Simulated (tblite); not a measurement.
## Run report: CH6Cl3P3Si2, geometry relaxation (part 1 of 2)

System: CH6Cl3P3Si2, SMILES P[Si@H]1P[Si@@H](C(Cl)(Cl)Cl)P1.
Method: GFN2-xTB geometry optimisation, gas phase (tblite 0.8.0).

It belongs to a series of runs on one base structure; here: H on Si replaced by PH2.

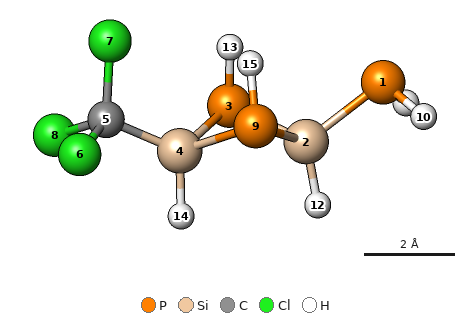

Fig. 1: The input geometry (ball-and-stick view, seen at a tilt; atoms are numbered from 1 in the order of the input). Bond lengths as drawn: C–Cl 1.77 to 1.79 Å, C–Si 1.84 Å, H–P 1.40 to 1.42 Å, H–Si 1.46 to 1.48 Å and P–Si 2.18 to 2.24 Å.

### Input file
```
{"job": {"kind": "relax", "xc": "GFN2-xTB", "basis": "xTB"}, "charge": 0, "multiplicity": 1}
P     -3.268800    -1.060700     0.609500
Si    -1.644700    -0.042400    -0.420900
P      0.106000    -1.375600    -0.660300
Si     1.168600     0.581700    -0.426200
C      2.867100     0.508300     0.275500
Cl     3.426400     2.168400     0.604900
Cl     2.908400    -0.438900     1.771200
Cl     3.966500    -0.234600    -0.923700
P     -0.462000     1.192200     0.974500
H     -4.212600     0.005300     0.598100
H     -3.831500    -1.724900    -0.510800
H     -2.008100     0.662400    -1.652400
H      0.194900    -1.797100     0.690100
H      1.029300     1.346800    -1.682900
H     -0.244000     0.217200     1.961700
```

The first line tells a small driver script what to run in tblite; the rest is the geometry in Å.

Hardware: 1 CPU thread, shared host.

Command:
```bash
OMP_NUM_THREADS=1 python <driver script> task.json out
```

### What the program printed
```
step      E/eV     max force
  0    -811.62707    2.079
  1    -811.84346    1.468
  2    -812.00336    0.585
  3    -812.05133    0.608
  4    -812.08493    0.419
  5    -812.10504    0.417
  6    -812.12482    0.414
  7    -812.14404    0.475
  8    -812.16006    0.444
  9    -812.17041    0.221
 10    -812.17827    0.210
 11    -812.18743    0.249
 12    -812.19769    0.373
 13    -812.20678    0.339
 14    -812.21429    0.189
 15    -812.22123    0.191
 16    -812.22816    0.239
 17    -812.23423    0.230
 18    -812.23828    0.187
 19    -812.24106    0.137
 20    -812.24355    0.117
 21    -812.24593    0.139
 22    -812.24783    0.120
 23    -812.24909    0.094
 24    -812.25008    0.084
 25    -812.25115    0.134
 26    -812.25229    0.128
 27    -812.25326    0.074
 28    -812.25398    0.068
 29    -812.25461    0.078
 30    -812.25546    0.125
 31    -812.25677    0.142
 32    -812.25831    0.103
 33    -812.25952    0.096
 34    -812.26032    0.083
 35    -812.26109    0.084
 36    -812.26232    0.115
 37    -812.26437    0.167
 38    -812.26705    0.161
 39    -812.26946    0.106
 40    -812.27128    0.105
 41    -812.27335    0.133
 42    -812.27632    0.215
 43    -812.28018    0.234
 44    -812.28423    0.163
 45    -812.28729    0.090
 46    -812.28921    0.094
 47    -812.29085    0.108
 48    -812.29259    0.092
 49    -812.29450    0.085
 50    -812.29652    0.093
 51    -812.29854    0.156
 52    -812.30059    0.111
 53    -812.30285    0.118
 54    -812.30356    0.109
 55    -812.30440    0.085
 56    -812.30526    0.061
 57    -812.30580    0.061
 58    -812.30653    0.071
 59    -812.30707    0.056
 60    -812.30743    0.041
 61    -812.30767    0.041
 62    -812.30794    0.039
 63    -812.30829    0.051
 64    -812.30881    0.071
 65    -812.30951    0.074
 66    -812.31027    0.058
 67    -812.31086    0.047
 68    -812.31118    0.035
 69    -812.31133    0.021
 70    -812.31139    0.021
 71    -812.31143    0.017
 72    -812.31145    0.010
```

### Trajectory as extended XYZ (Å, eV, eV/Å), 32 of the 73 frames kept, from step=0 to step=72
```
15
Properties=species:S:1:pos:R:3:forces:R:3 step=0 energy=-811.62707
P    -3.2688   -1.0607    0.6095   -1.5350  -0.4150   0.2360
Si   -1.6447   -0.0424   -0.4209   -0.3550   0.0480  -0.3450
P     0.1060   -1.3756   -0.6603    0.8790  -1.5570  -0.6820
Si    1.1686    0.5817   -0.4262   -1.9010  -0.1850  -0.4800
C     2.8671    0.5083    0.2755    1.7090   0.0690   0.3950
Cl    3.4264    2.1684    0.6049   -0.0450  -0.2560  -0.0110
Cl    2.9084   -0.4389    1.7712    0.0020   0.1180  -0.1700
Cl    3.9665   -0.2346   -0.9237   -0.1730   0.1230   0.2410
P    -0.4620    1.1922    0.9745    0.2020   1.6960   1.1850
H    -4.2126    0.0053    0.5981    0.5450  -0.5470  -0.1200
H    -3.8315   -1.7249   -0.5108    0.2930   0.4360   0.4710
H    -2.0081    0.6624   -1.6524    0.2610   0.0920  -0.0420
H     0.1949   -1.7971    0.6901   -0.1120   0.3260  -0.5230
H     1.0293    1.3468   -1.6829    0.3120  -0.0890   0.2640
H    -0.2440    0.2172    1.9617   -0.0810   0.1400  -0.4200
15
Properties=species:S:1:pos:R:3:forces:R:3 step=2 energy=-812.00336
P    -3.3235   -1.0787    0.6229    0.0180  -0.3010   0.4380
Si   -1.6536   -0.0457   -0.4234    0.1550  -0.2310   0.4340
P     0.1370   -1.4379   -0.6915    0.0700  -0.3850  -0.4350
Si    1.1110    0.5703   -0.4324   -0.0930  -0.2440   0.3480
C     2.9099    0.5122    0.2807   -0.4730   0.0440  -0.2380
Cl    3.4272    2.1612    0.6058    0.1150   0.0650   0.0590
Cl    2.9101   -0.4357    1.7673    0.0880  -0.0070   0.0500
Cl    3.9631   -0.2311   -0.9157    0.1290  -0.0350  -0.0120
P    -0.4586    1.2613    1.0194   -0.1230   0.5360   0.1710
H    -4.1938   -0.0146    0.5915   -0.0910   0.0520  -0.1660
H    -3.8223   -1.7075   -0.4948   -0.0970   0.1070  -0.1140
H    -1.9970    0.6681   -1.6571    0.1800   0.0610  -0.0400
H     0.1904   -1.7831    0.6676   -0.0330   0.1360  -0.3000
H     1.0429    1.3449   -1.6747    0.2120  -0.0080   0.0840
H    -0.2475    0.2243    1.9428   -0.0560   0.2090  -0.2790
15
Properties=species:S:1:pos:R:3:forces:R:3 step=5 energy=-812.10504
P    -3.3438   -1.1100    0.6636    0.0300   0.0330  -0.0340
Si   -1.6444   -0.0648   -0.3899    0.0480  -0.0630   0.1520
P     0.1512   -1.4845   -0.7391   -0.1830   0.3100  -0.0670
Si    1.0769    0.5481   -0.4104    0.0680   0.0080   0.0290
C     2.8902    0.5160    0.2670   -0.1300  -0.0280   0.0210
Cl    3.4357    2.1611    0.6100   -0.0360  -0.0670  -0.0290
Cl    2.9185   -0.4328    1.7668    0.0230   0.0510  -0.0680
Cl    3.9706   -0.2314   -0.9124   -0.0570   0.0360   0.0270
P    -0.4674    1.3261    1.0426   -0.0810  -0.1420  -0.3380
H    -4.1931   -0.0193    0.5745    0.0220  -0.0560  -0.0350
H    -3.8265   -1.6907   -0.4973   -0.0080   0.0530   0.0330
H    -1.9727    0.6693   -1.6513    0.1940  -0.1710   0.3270
H     0.1866   -1.7687    0.6295    0.0270  -0.0840  -0.1950
H     1.0686    1.3393   -1.6570    0.1280  -0.1030   0.2020
H    -0.2547    0.2503    1.9118   -0.0440   0.2220  -0.0250
15
Properties=species:S:1:pos:R:3:forces:R:3 step=7 energy=-812.14404
P    -3.3442   -1.1209    0.6798   -0.1890   0.1220  -0.2230
Si   -1.6356   -0.0797   -0.3598   -0.1730  -0.0230  -0.0420
P     0.1389   -1.4740   -0.7654   -0.0690   0.1450  -0.0290
Si    1.0717    0.5389   -0.3965   -0.0640   0.0490  -0.1320
C     2.8663    0.5150    0.2622    0.4360  -0.0310   0.1850
Cl    3.4364    2.1564    0.6094   -0.1360  -0.0800  -0.0660
Cl    2.9241   -0.4278    1.7617   -0.0470   0.0050  -0.0220
Cl    3.9694   -0.2290   -0.9098   -0.1780   0.0530   0.0220
P    -0.4793    1.3389    1.0198   -0.0420   0.0160  -0.1770
H    -4.1935   -0.0233    0.5638    0.1330  -0.1300   0.0580
H    -3.8305   -1.6801   -0.4981    0.0920   0.0300   0.1480
H    -1.9451    0.6544   -1.6196    0.1270  -0.1360   0.2570
H     0.1876   -1.7710    0.5962    0.0470  -0.1610  -0.1330
H     1.0910    1.3284   -1.6326    0.0860   0.0000   0.0310
H    -0.2617    0.2817    1.8970   -0.0210   0.1380   0.1240
15
Properties=species:S:1:pos:R:3:forces:R:3 step=9 energy=-812.17041
P    -3.3517   -1.1227    0.6808   -0.0860  -0.0240   0.0080
Si   -1.6390   -0.0932   -0.3379   -0.1570  -0.0540  -0.0010
P     0.1248   -1.4571   -0.7866    0.0300  -0.0880  -0.0520
Si    1.0695    0.5347   -0.3914    0.0680   0.0290  -0.0450
C     2.8683    0.5124    0.2677    0.1990  -0.0260   0.0920
Cl    3.4293    2.1504    0.6054   -0.0870   0.0740  -0.0230
Cl    2.9257   -0.4252    1.7589   -0.0290  -0.0970   0.1420
Cl    3.9592   -0.2251   -0.9082   -0.0770  -0.0270  -0.0820
P    -0.4913    1.3481    0.9923   -0.0120   0.1190   0.0670
H    -4.1883   -0.0311    0.5593    0.0050   0.0520   0.0560
H    -3.8292   -1.6721   -0.4926    0.0360  -0.0630  -0.0170
H    -1.9180    0.6364   -1.5826   -0.0010   0.0240  -0.0380
H     0.1917   -1.7835    0.5639    0.0590  -0.1870  -0.0860
H     1.1128    1.3218   -1.6150    0.0680   0.1200  -0.1660
H    -0.2681    0.3142    1.8941   -0.0160   0.1480   0.1450
15
Properties=species:S:1:pos:R:3:forces:R:3 step=12 energy=-812.19769
P    -3.3734   -1.1322    0.6890   -0.0040  -0.1040   0.1520
Si   -1.6578   -0.1135   -0.3142    0.2040   0.0460   0.0340
P     0.1157   -1.4531   -0.8166    0.0350   0.0280  -0.0020
Si    1.0770    0.5359   -0.3930    0.0470   0.0460  -0.0080
C     2.8882    0.5053    0.2848   -0.3680  -0.0290  -0.0500
Cl    3.4108    2.1561    0.5994    0.0250   0.0320   0.0480
Cl    2.9257   -0.4368    1.7777    0.0860  -0.0140   0.0490
Cl    3.9400   -0.2266   -0.9189    0.0550  -0.0550  -0.0150
P    -0.5039    1.3736    0.9746    0.0540  -0.0670  -0.0110
H    -4.1847   -0.0288    0.5627   -0.1000   0.1110   0.0250
H    -3.8241   -1.6747   -0.4923   -0.0510  -0.0890  -0.0990
H    -1.8928    0.6239   -1.5555   -0.1140   0.0770  -0.1660
H     0.2056   -1.8260    0.5174    0.0720  -0.1650  -0.0390
H     1.1464    1.3322   -1.6200    0.0560   0.0250  -0.0270
H    -0.2772    0.3725    1.9132    0.0020   0.1570   0.1090
15
Properties=species:S:1:pos:R:3:forces:R:3 step=14 energy=-812.21429
P    -3.3905   -1.1446    0.7027   -0.0210   0.0490  -0.0710
Si   -1.6594   -0.1244   -0.2966    0.1230   0.0790  -0.0600
P     0.1126   -1.4480   -0.8378    0.0820   0.0510   0.0210
Si    1.0839    0.5407   -0.3966   -0.1410   0.0110  -0.0480
C     2.8818    0.4979    0.2954   -0.1860  -0.0100  -0.0320
Cl    3.3979    2.1613    0.5982    0.0110  -0.1450   0.0490
Cl    2.9315   -0.4460    1.7943    0.0950   0.0990  -0.1230
Cl    3.9282   -0.2312   -0.9269   -0.0170   0.0080   0.1430
P    -0.5086    1.3878    0.9610    0.0860  -0.0270  -0.0410
H    -4.1882   -0.0203    0.5680   -0.0170  -0.0590   0.0250
H    -3.8233   -1.6831   -0.4975   -0.0290  -0.0070   0.0540
H    -1.8835    0.6199   -1.5470   -0.1300  -0.0030  -0.0410
H     0.2216   -1.8703    0.4807    0.0760  -0.1050  -0.0480
H     1.1749    1.3421   -1.6266    0.0350  -0.0430   0.0780
H    -0.2833    0.4264    1.9369    0.0340   0.1000   0.0930
15
Properties=species:S:1:pos:R:3:forces:R:3 step=16 energy=-812.22816
P    -3.4033   -1.1511    0.7093    0.0890   0.1380  -0.1740
Si   -1.6519   -0.1280   -0.2864   -0.1010   0.0200  -0.1030
P     0.1163   -1.4410   -0.8539    0.0650  -0.0390  -0.0180
Si    1.0794    0.5445   -0.4020   -0.1460  -0.0400  -0.0280
C     2.8612    0.4914    0.3007    0.1400   0.0100   0.0110
Cl    3.3886    2.1548    0.6013   -0.0320  -0.1410   0.0340
Cl    2.9434   -0.4460    1.7987    0.0180   0.0750  -0.1100
Cl    3.9179   -0.2346   -0.9225   -0.0750   0.0190   0.1420
P    -0.5061    1.3981    0.9479    0.0250   0.0980   0.0310
H    -4.1934   -0.0173    0.5736    0.0150  -0.1210   0.0040
H    -3.8256   -1.6905   -0.4984   -0.0200   0.0460   0.1090
H    -1.8864    0.6165   -1.5436   -0.1070  -0.0590   0.0620
H     0.2404   -1.9135    0.4472    0.0730  -0.0310  -0.0570
H     1.2004    1.3470   -1.6262   -0.0010  -0.0300   0.0510
H    -0.2853    0.4777    1.9626    0.0570   0.0570   0.0470
15
Properties=species:S:1:pos:R:3:forces:R:3 step=19 energy=-812.24106
P    -3.4033   -1.1471    0.7043    0.1340   0.0100   0.0250
Si   -1.6513   -0.1309   -0.2831    0.0290   0.0070  -0.0120
P     0.1232   -1.4399   -0.8749   -0.0620  -0.0360  -0.0440
Si    1.0660    0.5433   -0.4060    0.0770  -0.0240   0.0690
C     2.8494    0.4859    0.3052    0.0250   0.0010  -0.0020
Cl    3.3771    2.1396    0.6086   -0.0020   0.0850   0.0320
Cl    2.9558   -0.4419    1.7969   -0.0520  -0.0650   0.0840
Cl    3.9028   -0.2385   -0.9081    0.0290  -0.0590  -0.0580
P    -0.5050    1.4194    0.9386   -0.0730   0.0260   0.0130
H    -4.1991   -0.0243    0.5777   -0.0310  -0.0140  -0.0280
H    -3.8317   -1.6928   -0.4912   -0.0380   0.0220  -0.0010
H    -1.8999    0.6076   -1.5346   -0.0960  -0.0100  -0.0160
H     0.2671   -1.9584    0.4061    0.0560   0.0220  -0.0320
H     1.2257    1.3487   -1.6206   -0.0470  -0.0110   0.0020
H    -0.2814    0.5373    1.9896    0.0510   0.0470  -0.0310
15
Properties=species:S:1:pos:R:3:forces:R:3 step=21 energy=-812.24593
P    -3.3911   -1.1423    0.7012   -0.0340  -0.0590   0.0820
Si   -1.6506   -0.1303   -0.2859    0.1330   0.0350   0.0180
P     0.1213   -1.4428   -0.8849   -0.0360   0.0470  -0.0230
Si    1.0660    0.5407   -0.4025    0.0460   0.0080   0.0420
C     2.8520    0.4843    0.3074   -0.0490  -0.0180   0.0310
Cl    3.3723    2.1397    0.6140    0.0180   0.0580   0.0170
Cl    2.9551   -0.4451    1.8017   -0.0410  -0.0440   0.0540
Cl    3.8990   -0.2445   -0.9062    0.0490  -0.0390  -0.0500
P    -0.5101    1.4292    0.9372   -0.0140  -0.0410  -0.0670
H    -4.2028   -0.0300    0.5771    0.0070  -0.0040  -0.0080
H    -3.8368   -1.6910   -0.4867    0.0000   0.0070   0.0010
H    -1.9148    0.6030   -1.5324   -0.0780   0.0260  -0.0690
H     0.2818   -1.9714    0.3899    0.0260   0.0240  -0.0240
H     1.2291    1.3480   -1.6183   -0.0520  -0.0320   0.0310
H    -0.2747    0.5607    1.9968    0.0240   0.0310  -0.0360
15
Properties=species:S:1:pos:R:3:forces:R:3 step=23 energy=-812.24909
P    -3.3849   -1.1424    0.7038   -0.0790  -0.0380   0.0350
Si   -1.6437   -0.1285   -0.2864   -0.0070   0.0130  -0.0080
P     0.1185   -1.4418   -0.8946    0.0400   0.0610  -0.0060
Si    1.0678    0.5390   -0.3978   -0.0030   0.0080  -0.0070
C     2.8516    0.4818    0.3116    0.0170  -0.0190   0.0470
Cl    3.3694    2.1419    0.6189    0.0110  -0.0400  -0.0010
Cl    2.9526   -0.4497    1.8080   -0.0280   0.0000  -0.0100
Cl    3.8981   -0.2507   -0.9068    0.0040   0.0150   0.0330
P    -0.5142    1.4352    0.9314    0.0510  -0.0100  -0.0600
H    -4.2048   -0.0347    0.5764    0.0460  -0.0110   0.0170
H    -3.8402   -1.6893   -0.4830    0.0390   0.0000   0.0240
H    -1.9298    0.6005   -1.5338   -0.0420   0.0080  -0.0270
H     0.2946   -1.9809    0.3745   -0.0020   0.0270  -0.0330
H     1.2295    1.3455   -1.6144   -0.0470  -0.0270   0.0290
H    -0.2686    0.5819    2.0005    0.0010   0.0140  -0.0330
15
Properties=species:S:1:pos:R:3:forces:R:3 step=26 energy=-812.25229
P    -3.3883   -1.1488    0.7130    0.0600   0.0130  -0.0040
Si   -1.6418   -0.1281   -0.2851   -0.1220  -0.0330  -0.0180
P     0.1209   -1.4323   -0.9085    0.0280   0.0000  -0.0210
Si    1.0707    0.5374   -0.3930    0.0240  -0.0080  -0.0110
C     2.8516    0.4766    0.3211    0.0050   0.0010  -0.0210
Cl    3.3679    2.1380    0.6237    0.0200  -0.0430   0.0160
Cl    2.9466   -0.4549    1.8141   -0.0080  -0.0110   0.0150
Cl    3.8970   -0.2543   -0.9020    0.0000   0.0140   0.0590
P    -0.5122    1.4433    0.9165    0.0180   0.0480   0.0130
H    -4.2006   -0.0395    0.5779    0.0110   0.0290   0.0290
H    -3.8380   -1.6881   -0.4770    0.0250  -0.0330  -0.0060
H    -1.9477    0.5973   -1.5350   -0.0170  -0.0240   0.0340
H     0.3070   -1.9879    0.3507   -0.0160   0.0160  -0.0150
H     1.2262    1.3401   -1.6068   -0.0140   0.0290  -0.0470
H    -0.2637    0.6091    1.9987   -0.0130   0.0010  -0.0230
15
Properties=species:S:1:pos:R:3:forces:R:3 step=28 energy=-812.25398
P    -3.3865   -1.1513    0.7175    0.0500   0.0100   0.0000
Si   -1.6481   -0.1286   -0.2874    0.0140  -0.0080   0.0090
P     0.1246   -1.4262   -0.9165   -0.0350  -0.0130  -0.0260
Si    1.0743    0.5367   -0.3917    0.0010   0.0180  -0.0260
C     2.8529    0.4734    0.3258   -0.0340   0.0020  -0.0230
Cl    3.3690    2.1328    0.6279    0.0340   0.0000   0.0340
Cl    2.9417   -0.4589    1.8187   -0.0020  -0.0180   0.0280
Cl    3.8973   -0.2557   -0.8950    0.0360  -0.0180   0.0250
P    -0.5089    1.4496    0.9087   -0.0350   0.0160   0.0000
H    -4.1969   -0.0404    0.5815    0.0020   0.0230   0.0320
H    -3.8345   -1.6901   -0.4733    0.0140  -0.0370  -0.0040
H    -1.9617    0.5947   -1.5355   -0.0150  -0.0160   0.0210
H     0.3128   -1.9895    0.3379   -0.0200   0.0080   0.0000
H     1.2209    1.3389   -1.6062    0.0110   0.0380  -0.0550
H    -0.2613    0.6225    1.9959   -0.0190  -0.0060  -0.0150
15
Properties=species:S:1:pos:R:3:forces:R:3 step=30 energy=-812.25546
P    -3.3803   -1.1514    0.7197   -0.0260  -0.0050   0.0040
Si   -1.6522   -0.1285   -0.2905    0.1200   0.0270   0.0210
P     0.1252   -1.4229   -0.9224   -0.0540  -0.0030  -0.0110
Si    1.0767    0.5381   -0.3940   -0.0470   0.0430  -0.0550
C     2.8525    0.4715    0.3275   -0.0050  -0.0060   0.0250
Cl    3.3734    2.1283    0.6341    0.0250   0.0090   0.0340
Cl    2.9372   -0.4631    1.8236   -0.0160   0.0020  -0.0090
Cl    3.9011   -0.2580   -0.8869    0.0410  -0.0310   0.0040
P    -0.5084    1.4542    0.9040   -0.0460  -0.0220  -0.0300
H    -4.1934   -0.0393    0.5875    0.0210  -0.0190   0.0260
H    -3.8302   -1.6949   -0.4706    0.0160  -0.0130   0.0290
H    -1.9753    0.5920   -1.5358   -0.0110  -0.0010  -0.0040
H     0.3145   -1.9878    0.3313   -0.0240   0.0070  -0.0040
H     1.2157    1.3412   -1.6111    0.0280   0.0190  -0.0210
H    -0.2607    0.6283    1.9918   -0.0220  -0.0070  -0.0120
15
Properties=species:S:1:pos:R:3:forces:R:3 step=33 energy=-812.25952
P    -3.3669   -1.1559    0.7315   -0.0170  -0.0180   0.0260
Si   -1.6495   -0.1279   -0.2910    0.0170   0.0250  -0.0100
P     0.1189   -1.4116   -0.9485    0.0120   0.0110   0.0250
Si    1.0768    0.5476   -0.4081   -0.0130   0.0200  -0.0380
C     2.8487    0.4640    0.3375    0.0420   0.0010   0.0340
Cl    3.3893    2.1140    0.6586   -0.0240  -0.0060   0.0170
Cl    2.9205   -0.4750    1.8365   -0.0660   0.0270  -0.0650
Cl    3.9170   -0.2696   -0.8600   -0.0130  -0.0260  -0.0010
P    -0.5150    1.4703    0.8812    0.0070  -0.0290  -0.0100
H    -4.1788   -0.0400    0.6086    0.0210  -0.0680  -0.0080
H    -3.8143   -1.7100   -0.4568   -0.0020   0.0390   0.0580
H    -2.0131    0.5809   -1.5310    0.0110   0.0140  -0.0200
H     0.3163   -1.9846    0.3007   -0.0210   0.0000  -0.0150
H     1.2105    1.3511   -1.6268    0.0640   0.0080   0.0100
H    -0.2647    0.6546    1.9760   -0.0190   0.0010  -0.0050
15
Properties=species:S:1:pos:R:3:forces:R:3 step=35 energy=-812.26109
P    -3.3646   -1.1601    0.7392    0.0700  -0.0130   0.0430
Si   -1.6470   -0.1281   -0.2882   -0.0800  -0.0120  -0.0230
P     0.1161   -1.4063   -0.9596    0.0350   0.0110   0.0070
Si    1.0761    0.5517   -0.4144    0.0510  -0.0110   0.0140
C     2.8483    0.4610    0.3433   -0.0220   0.0170  -0.0470
Cl    3.3917    2.1091    0.6679   -0.0190   0.0060   0.0120
Cl    2.9109   -0.4776    1.8375   -0.0690  -0.0080  -0.0110
Cl    3.9202   -0.2756   -0.8517   -0.0200  -0.0150   0.0020
P    -0.5185    1.4763    0.8702    0.0310   0.0090   0.0150
H    -4.1728   -0.0451    0.6146   -0.0140  -0.0270  -0.0080
H    -3.8096   -1.7119   -0.4482   -0.0180   0.0170   0.0200
H    -2.0219    0.5766   -1.5275    0.0110   0.0140  -0.0190
H     0.3171   -1.9875    0.2838   -0.0110  -0.0070   0.0060
H     1.2180    1.3551   -1.6300    0.0660   0.0230  -0.0120
H    -0.2683    0.6704    1.9714   -0.0110  -0.0040   0.0030
```

Time and hardware: the GFN2-xTB geometry optimisation behind this (15 atoms in its input) took 2.3 s on one thread of Arm Neoverse N1, with a peak memory of 0.18 GiB. The machine was shared with other jobs, which can slow a run.
